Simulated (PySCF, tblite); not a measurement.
# Si3H8O: deprotonation, part 4 of 4

tblite 0.8.0 and PySCF 2.14.0. Atoms count from 0. Earlier steps stand in the parts before.

### 22 Deprotonation: M06-2X/ma-def2-TZVP

This step combines the energies above: geometries from PBE0-D3(BJ)/def2-SVP, zero-point and thermal terms from GFN2-xTB.

The job: settings as JSON, then the geometry in Å.

```
{"job": {"kind": "ac", "geom": {"xc": "PBE0", "basis": "def2-SVP", "d3": "d3bj", "grid": 1}, "level": {"xc": "M06-2X", "basis": "ma-def2-TZVP", "grid": 3, "solvents": ["diethylether"]}}, "charge": 0, "multiplicity": 1}
Si     2.136613    -0.272962     0.585112
O      1.054144    -0.442616    -0.658160
Si    -0.386969     0.098865    -1.288346
Si    -2.026782     0.153721     0.392425
H      3.093408    -1.413131     0.538257
H      1.415953    -0.276878     1.895781
H      2.883581     1.013731     0.450289
H     -0.210214     1.467431    -1.869814
H     -0.792118    -0.828872    -2.385014
H     -1.634414     1.115732     1.469238
H     -3.337323     0.588232    -0.184972
H     -2.190698    -1.201619     1.003206
```

Output (the driver's rows laid out field by field):

```text
deprotonation site by site, M06-2X/ma-def2-TZVP // PBE0-D3(BJ)/def2-SVP

row 1
  formula                 H7OSi3
  charge                  -1
  multiplicity            1
  smiles                  [SiH2-][SiH2]O[SiH3]
  kept                    yes
  pieces                  1
  point_group             C1
  atom                    3
  element                 Si
  electronic              1506.1
  enthalpy                1482.01
  free_energy             1457.26
  solution                diethylether 1309.96
  share_gas               1.0
  share_solution          diethylether 1.0

row 2
  formula                 H7OSi3
  charge                  -1
  multiplicity            1
  smiles                  [SiH3]O[SiH-][SiH3]
  kept                    yes
  pieces                  1
  point_group             C1
  atom                    2
  element                 Si
  electronic              1532.74
  enthalpy                1508.36
  free_energy             1482.55
  solution                diethylether 1338.5
  share_gas               3.71e-05
  share_solution          diethylether 1e-05

row 3
  formula                 H7OSi3
  charge                  -1
  multiplicity            1
  smiles                  [SiH2-]O[SiH2][SiH3]
  kept                    yes
  pieces                  1
  point_group             C1
  atom                    0
  element                 Si
  electronic              1561.85
  enthalpy                1536.61
  free_energy             1511.13
  solution                diethylether 1360.37
  share_gas               3.651e-10
  share_solution          diethylether 1.474e-09
```

Run time: 4.3 min. Hardware: 1 thread of Arm Neoverse V2, shared host; peak memory 0.69 GiB.

Energy needed to remove a proton (kJ/mol, gas phase, 298 K for the thermal columns):

```csv
site,product,electronic,enthalpy,free energy
Si3,[SiH2-][SiH2]O[SiH3],1506.1,1482.0,1457.3
Si2,[SiH3]O[SiH-][SiH3],1532.7,1508.4,1482.5
Si0,[SiH2-]O[SiH2][SiH3],1561.8,1536.6,1511.1
```

Free energies in a continuum (kJ/mol, same sign; the bare proton is left unsolvated, so these are no solution acidities or basicities): diethylether: Si3 1310.0, Si2 1338.5, Si0 1360.4.

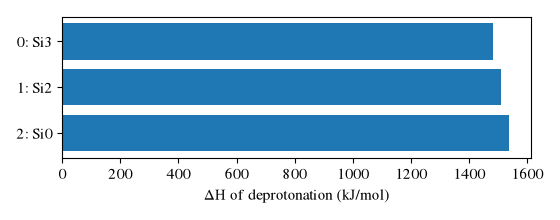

Energy needed to remove a proton, as enthalpies.

### 23 Single point (Si3H8O): B97-2/aug-pcseg-1

Geometry: PBE0-D3(BJ)/def2-SVP.

The job, as its differences from that of step 22:

```diff
@@ -1,2 +1,2 @@
-{"job": {"kind": "ac", "geom": {"xc": "PBE0", "basis": "def2-SVP", "d3": "d3bj", "grid": 1}, "level": {"xc": "M06-2X", "basis": "ma-def2-TZVP", "grid": 3, "solvents": ["diethylether"]}}, "charge": 0, "multiplicity": 1}
+{"job": {"kind": "sp", "xc": "B97-2", "basis": "aug-pcseg-1", "grid": 1, "scf": {"guess": "atom"}}, "charge": 0, "multiplicity": 1}
 Si     2.136613    -0.272962     0.585112
```

The program printed:

```text
final grid: 44192 points
cycle   1  E = -948.3235187719  dE =  3.918e-01  |g| = 1.023e+00  |ddm| = 5.267e+00
cycle   2  E = -947.6373286866  dE =  6.862e-01  |g| = 2.033e+00  |ddm| = 5.082e+00
cycle   3  E = -948.5279598447  dE = -8.906e-01  |g| = 1.120e-01  |ddm| = 4.116e+00
cycle   4  E = -948.5309840802  dE = -3.024e-03  |g| = 4.192e-02  |ddm| = 5.420e-01
cycle   5  E = -948.5316473931  dE = -6.633e-04  |g| = 5.051e-03  |ddm| = 1.896e-01
cycle   6  E = -948.5316569702  dE = -9.577e-06  |g| = 8.916e-04  |ddm| = 2.867e-02
cycle   7  E = -948.5316572765  dE = -3.063e-07  |g| = 2.547e-04  |ddm| = 5.140e-03
cycle   8  E = -948.5316572991  dE = -2.262e-08  |g| = 3.669e-05  |ddm| = 1.065e-03
cycle   9  E = -948.5316572995  dE = -3.959e-10  |g| = 1.016e-05  |ddm| = 1.345e-04
converged SCF energy = -948.5316572995
```

It took 3.8 s on 1 thread of Arm Neoverse V2, shared host; peak memory 0.61 GiB.

### 24 Single point (Si₃H₇O−, [SiH2-][SiH2]O[SiH3]): B97-2/aug-pcseg-1

Geometry: PBE0-D3(BJ)/def2-SVP.

The job: settings as JSON, then the geometry in Å.

```
{"job": {"kind": "sp", "xc": "B97-2", "basis": "aug-pcseg-1", "grid": 1, "scf": {"guess": "atom"}}, "charge": -1, "multiplicity": 1}
Si     2.032304    -0.384639     0.377503
O      1.069774    -0.529542    -0.943078
Si    -0.574571    -0.057484    -1.182995
Si    -1.557922     0.666918     0.820050
H      3.323912    -1.096022     0.068096
H      1.482723    -1.029132     1.613115
H      2.410364     1.027845     0.711298
H     -0.486418     1.043517    -2.225466
H     -1.101555    -1.220402    -2.004198
H     -2.783418     1.178179     0.029305
H     -2.164576    -0.716290     1.137166
```

The program printed:

```text
final grid: 41720 points
cycle   1  E = -947.6882284194  dE =  3.890e-01  |g| = 1.071e+00  |ddm| = 6.474e+00
cycle   2  E = -946.5045086921  dE =  1.184e+00  |g| = 2.441e+00  |ddm| = 2.444e+01
cycle   3  E = -947.9428517481  dE = -1.438e+00  |g| = 1.729e-01  |ddm| = 2.407e+01
cycle   4  E = -947.9486572977  dE = -5.806e-03  |g| = 1.146e-01  |ddm| = 1.488e+00
cycle   5  E = -947.9538795292  dE = -5.222e-03  |g| = 1.637e-02  |ddm| = 5.965e-01
cycle   6  E = -947.9539868991  dE = -1.074e-04  |g| = 4.077e-03  |ddm| = 1.026e-01
cycle   7  E = -947.9539943695  dE = -7.470e-06  |g| = 9.072e-04  |ddm| = 2.763e-02
cycle   8  E = -947.9539946621  dE = -2.927e-07  |g| = 2.871e-04  |ddm| = 5.077e-03
cycle   9  E = -947.9539946946  dE = -3.252e-08  |g| = 5.404e-05  |ddm| = 1.490e-03
cycle  10  E = -947.9539946961  dE = -1.460e-09  |g| = 1.405e-05  |ddm| = 4.274e-04
converged SCF energy = -947.9539946961
```

Run time: 3.6 s. Hardware: 1 thread of Arm Neoverse V2, shared host; peak memory 0.59 GiB.

### 25 Single point (Si₃H₇O−, [SiH3]O[SiH-][SiH3]): B97-2/aug-pcseg-1

Geometry: PBE0-D3(BJ)/def2-SVP.

The job: settings as JSON, then the geometry in Å.

```
{"job": {"kind": "sp", "xc": "B97-2", "basis": "aug-pcseg-1", "grid": 1, "scf": {"guess": "atom"}}, "charge": -1, "multiplicity": 1}
Si     1.980617    -0.151871     0.363689
O      1.118614     0.743945    -0.687178
Si    -0.444373     0.391317    -1.477229
Si    -1.904797     0.046114     0.410728
H      2.351142    -1.518160    -0.151569
H      1.293350    -0.366347     1.685113
H      3.285703     0.535143     0.680870
H     -0.286331    -1.154490    -1.617805
H     -2.262044     1.314682     1.162910
H     -3.247258    -0.407047    -0.134509
H     -1.667047    -0.931842     1.552541
```

The program printed:

```text
final grid: 41720 points
cycle   1  E = -947.6650217722  dE =  3.444e-01  |g| = 1.103e+00  |ddm| = 5.190e+00
cycle   2  E = -942.3391701907  dE =  5.326e+00  |g| = 3.359e+00  |ddm| = 2.181e+02
cycle   3  E = -947.8904565849  dE = -5.551e+00  |g| = 3.724e-01  |ddm| = 2.180e+02
cycle   4  E = -947.9314068703  dE = -4.095e-02  |g| = 1.761e-01  |ddm| = 2.379e+00
cycle   5  E = -947.9453224885  dE = -1.392e-02  |g| = 4.527e-02  |ddm| = 1.092e+00
cycle   6  E = -947.9461317388  dE = -8.093e-04  |g| = 1.138e-02  |ddm| = 2.168e-01
cycle   7  E = -947.9461733966  dE = -4.166e-05  |g| = 2.061e-03  |ddm| = 4.819e-02
cycle   8  E = -947.9461751608  dE = -1.764e-06  |g| = 2.888e-04  |ddm| = 1.138e-02
cycle   9  E = -947.9461751937  dE = -3.292e-08  |g| = 1.572e-04  |ddm| = 2.772e-03
cycle  10  E = -947.9461752033  dE = -9.611e-09  |g| = 2.151e-05  |ddm| = 6.100e-04
converged SCF energy = -947.9461752033
```

It took 3.6 s on 1 thread of Arm Neoverse V2, shared host.

### 26 Single point (Si₃H₇O−, [SiH2-]O[SiH2][SiH3]): B97-2/aug-pcseg-1

Geometry: PBE0-D3(BJ)/def2-SVP.

The job: settings as JSON, then the geometry in Å.

```
{"job": {"kind": "sp", "xc": "B97-2", "basis": "aug-pcseg-1", "grid": 1, "scf": {"guess": "atom"}}, "charge": -1, "multiplicity": 1}
Si     2.056476    -0.258408     0.654224
O      1.275448    -0.690811    -0.912953
Si    -0.126748     0.046991    -1.298815
Si    -1.660866     0.155685     0.486911
H      0.753073    -0.435242     1.524118
H      1.791374     1.285274     0.558578
H      0.022904     1.457965    -1.814227
H     -0.825016    -0.692502    -2.420784
H     -1.479424     1.251671     1.491458
H     -3.021545     0.444217    -0.130070
H     -1.859334    -1.142262     1.212845
```

The program printed:

```text
final grid: 41720 points
cycle   1  E = -947.6499962181  dE =  4.106e-01  |g| = 1.107e+00  |ddm| = 5.541e+00
cycle   2  E = -941.7042504387  dE =  5.946e+00  |g| = 3.358e+00  |ddm| = 3.207e+02
cycle   3  E = -947.8691580186  dE = -6.165e+00  |g| = 4.234e-01  |ddm| = 3.205e+02
cycle   4  E = -947.9260673046  dE = -5.691e-02  |g| = 1.492e-01  |ddm| = 2.435e+00
cycle   5  E = -947.9351997775  dE = -9.132e-03  |g| = 3.148e-02  |ddm| = 8.425e-01
cycle   6  E = -947.9355780365  dE = -3.783e-04  |g| = 9.078e-03  |ddm| = 1.735e-01
cycle   7  E = -947.9356050584  dE = -2.702e-05  |g| = 2.178e-03  |ddm| = 4.832e-02
cycle   8  E = -947.9356065902  dE = -1.532e-06  |g| = 4.413e-04  |ddm| = 1.190e-02
cycle   9  E = -947.9356066588  dE = -6.862e-08  |g| = 9.417e-05  |ddm| = 2.619e-03
cycle  10  E = -947.9356066624  dE = -3.578e-09  |g| = 2.293e-05  |ddm| = 8.381e-04
converged SCF energy = -947.9356066624
```

It took 3.7 s on 1 thread of Arm Neoverse V2, shared host.

### 27 Deprotonation: B97-2/aug-pcseg-1

This step combines the energies above: geometries from PBE0-D3(BJ)/def2-SVP, zero-point and thermal terms from GFN2-xTB.

The job: settings as JSON, then the geometry in Å.

```
{"job": {"kind": "ac", "geom": {"xc": "PBE0", "basis": "def2-SVP", "d3": "d3bj", "grid": 1}, "level": {"xc": "B97-2", "basis": "aug-pcseg-1", "grid": 1, "scf": {"guess": "atom"}}}, "charge": 0, "multiplicity": 1}
Si     2.136613    -0.272962     0.585112
O      1.054144    -0.442616    -0.658160
Si    -0.386969     0.098865    -1.288346
Si    -2.026782     0.153721     0.392425
H      3.093408    -1.413131     0.538257
H      1.415953    -0.276878     1.895781
H      2.883581     1.013731     0.450289
H     -0.210214     1.467431    -1.869814
H     -0.792118    -0.828872    -2.385014
H     -1.634414     1.115732     1.469238
H     -3.337323     0.588232    -0.184972
H     -2.190698    -1.201619     1.003206
```

Output (the driver's rows laid out field by field):

```text
deprotonation site by site, B97-2/aug-pcseg-1 // PBE0-D3(BJ)/def2-SVP

row 1
  formula                 H7OSi3
  charge                  -1
  multiplicity            1
  smiles                  [SiH2-][SiH2]O[SiH3]
  kept                    yes
  pieces                  1
  point_group             C1
  atom                    3
  element                 Si
  electronic              1516.65
  enthalpy                1492.56
  free_energy             1467.82
  share_gas               0.9996

row 2
  formula                 H7OSi3
  charge                  -1
  multiplicity            1
  smiles                  [SiH3]O[SiH-][SiH3]
  kept                    yes
  pieces                  1
  point_group             C1
  atom                    2
  element                 Si
  electronic              1537.18
  enthalpy                1512.8
  free_energy             1486.99
  share_gas               0.0004379

row 3
  formula                 H7OSi3
  charge                  -1
  multiplicity            1
  smiles                  [SiH2-]O[SiH2][SiH3]
  kept                    yes
  pieces                  1
  point_group             C1
  atom                    0
  element                 Si
  electronic              1564.93
  enthalpy                1539.68
  free_energy             1514.21
  share_gas               7.458e-09
```

Wall time 15 s (1 thread of Arm Neoverse V2, shared host).

Energy needed to remove a proton (kJ/mol, gas phase, 298 K for the thermal columns):

```csv
site,product,electronic,enthalpy,free energy
Si3,[SiH2-][SiH2]O[SiH3],1516.7,1492.6,1467.8
Si2,[SiH3]O[SiH-][SiH3],1537.2,1512.8,1487.0
Si0,[SiH2-]O[SiH2][SiH3],1564.9,1539.7,1514.2
```

### 28 Summary of results

What follows sums up all 4 parts.

| quantity | value |
| --- | --- |
| strongest single infrared mode (GFN2-xTB) | 718 cm⁻¹, 981 km/mol |
| zero-point energy (GFN2-xTB) | 42.5 kcal/mol |
| point group | C1 |
| rotational constants (main isotopes) | 5.67, 1.58, 1.30 GHz |
| surface potential, least and greatest | -0.63 V and 1.31 V |
| ΔH of deprotonation, Si3 (M06-2X/ma-def2-TZVP) | 1482.0 kJ/mol |
| ΔH of deprotonation, Si2 (M06-2X/ma-def2-TZVP) | 1508.4 kJ/mol |
| ΔH of deprotonation, Si0 (M06-2X/ma-def2-TZVP) | 1536.6 kJ/mol |
| ΔH of deprotonation, Si3 (B97-2/aug-pcseg-1) | 1492.6 kJ/mol |
| ΔH of deprotonation, Si2 (B97-2/aug-pcseg-1) | 1512.8 kJ/mol |

**Reading.** The lowest mode is slightly imaginary (8i cm⁻¹), a soft motion within the noise of the Hessian, so the minimum is not strictly shown. The strongest single mode, at 718 cm⁻¹, is spread over many atoms; the largest shares are those of H8, H7. Unscaled tight-binding wavenumbers are off by several per cent, some by more. Its intensities can rank the bands wrongly. Over 8 steps the energy fell by 0.276 eV; of the close pairs, Si2–Si3 changed most, 2.302 to 2.349 Å (PBE0/def2-SVP). No frequency check was run at this level, so the end point may be a saddle. At M06-2X/ma-def2-TZVP the ΔH of deprotonation runs from 1482.0 kJ/mol (Si3) to 1536.6 kJ/mol (Si0). At B97-2/aug-pcseg-1 the ΔH of deprotonation runs from 1492.6 kJ/mol (Si3) to 1539.7 kJ/mol (Si0).
